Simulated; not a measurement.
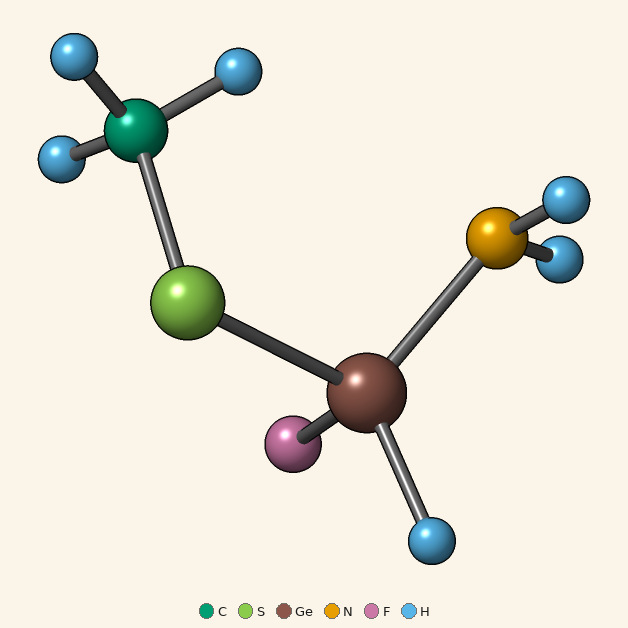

The picture comes from a calculation with the program.

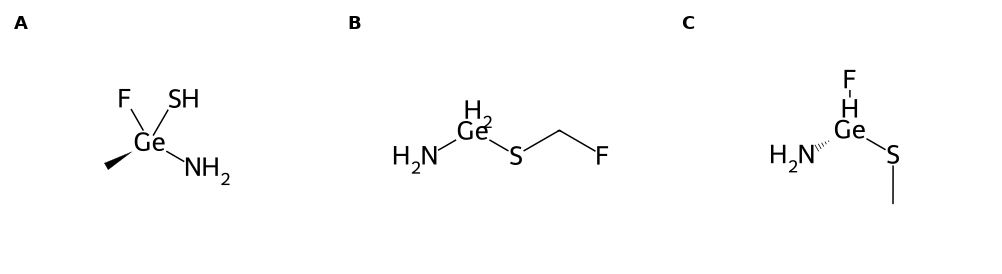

The first picture shows one of the molecules drawn in the second. Which?

Answer. C, `C[S][Ge@H]([NH2])[F]`.

Timing: 3 timed runs behind this needed 17 to 27 s of wall time each, on 2 threads of AMD EPYC 7R13, plus one NVIDIA H100 GPU for 2 of the runs. Shared hosts and GPUs; development build.
